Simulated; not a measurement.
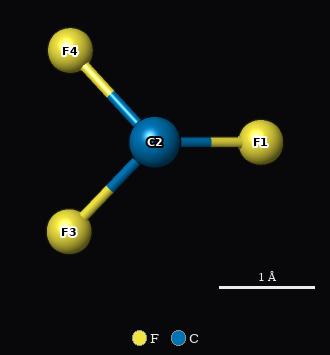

**Figure 1.** The input geometry of run A (ball-and-stick view, seen at a tilt; atoms are numbered from 1 in the order of the input). Bond lengths as drawn: C–F 1.24 to 1.38 Å.

## Two runs on CF3

System: CF3, charge +1, multiplicity 3.
Method of run A: UKS PBE-D4/def2-TZVPP.

The geometry comes from this level: PBE0-D4/def2-TZVPP. Text and figures count atoms from 1; the logs count them from 0 in places.

**The input, run A**
```yaml
crystal:
  periodic: [false, false, false]
  atoms:
    - { symbol: F, position_ang: [-0.63996325, 1.12420959, -0.04175058] }
    - { symbol: C, position_ang: [-0.22018203, 0.00600127, -0.36353827] }
    - { symbol: F, position_ang: [-0.33190198, -0.98772675, 0.59426945] }
    - { symbol: F, position_ang: [1.15046727, -0.17668411, -0.2903806] }
magnetization:
  spin_polarized: true
  initial_magnetization: 2
total_charge: 1
basis:
  gaussian: { orbitals: def2-TZVPP }
hamiltonian:
  xc: pbe
  dispersion: d4
```

Launched with:
```bash
dft run input.yaml --threads 2 --pin off --max-ram 5120MiB --backend cpu --events-out ev --progress --plain --runs-dir out
```

Hardware: 2 threads of Oxide Virtual Turin-like (Zen 5), 32 GiB of memory available, shared host.

**Output (run A)**
```
Engine: dft, x86_64-unknown-linux-gnu
Functional definition: PBE
  parameter kappa = 0.804
  parameter beta = 0.06672455060314922
  exchange = pbe_x(kappa = kappa, mu = beta*pi^2/3)
  correlation = pbe_c(beta = beta)
648 factors; their error is unknown
mean field evaluation 1: about -9161.9505 eV, gradient 4.3e1 eV
mean field evaluation 2: about -9138.2576 eV, gradient 9.1e1 eV
mean field evaluation 4: about -9166.0415 eV, gradient 8.3e0 eV
mean field evaluation 8: about -9166.3026 eV, gradient 6.4e-1 eV
mean field evaluation 16: about -9166.2940 eV, gradient 9.2e-5 eV
mean field evaluation 32: about -9164.6603 eV, gradient 3.3e0 eV
mean field -9166.29398402 eV, -336.8550907756 hartree, gradient 2.7e-5 eV, S^2 2.003194; 5 other end points of the search recorded, 0 dependent functions left out
reference -9166.29400445 eV, -336.8550915264 hartree; 17, 15 occupied and 107, 109 virtual orbitals, 648 factors
Total energy: -9166.32431963 eV, -336.8562055887 hartree
```

The input of run B differs as follows (lines with − go, lines with + come):
```diff
-  xc: pbe
+  xc: r2scan
```

Predict how the results change.

The total energies belong to different methods, so their difference says nothing on which is more stable or more accurate. The functional changes from PBE to r2SCAN. On the same kind of shared host run B took about 1.4 times as long.

**Output (run B)**
```
Engine: dft, x86_64-unknown-linux-gnu
Functional definition: r2SCAN
  parameter k0 = 0.174
  parameter k1 = 0.065
  parameter a1 = 4.9479
  exchange = r2scan_x(k0 = k0, k1 = k1, a1 = a1)
  correlation = r2scan_c
648 factors; their error is unknown
mean field evaluation 1: about -9167.2945 eV, gradient 4.1e1 eV
mean field evaluation 2: about -9152.2698 eV, gradient 7.6e1 eV
mean field evaluation 4: about -9170.9759 eV, gradient 6.4e0 eV
mean field evaluation 8: about -9171.1270 eV, gradient 2.3e-1 eV
mean field evaluation 16: about -9171.1169 eV, gradient 3.4e-4 eV
mean field -9171.11692102 eV, -337.0323304411 hartree, gradient 4.6e-5 eV, S^2 2.007257; 3 other end points of the search recorded, 0 dependent functions left out
reference -9171.11692656 eV, -337.0323306446 hartree; 17, 15 occupied and 107, 109 virtual orbitals, 648 factors
Total energy: -9171.12396609 eV, -337.0325893428 hartree
```

**The two runs side by side**

```csv
quantity,run A,run B
outcome,converged,converged
total energy (hartree),−336.856206,−337.032589
⟨S²⟩,2.003,2.007
basis functions,124,124
wall time (shared host),2.4 s,3.5 s
```
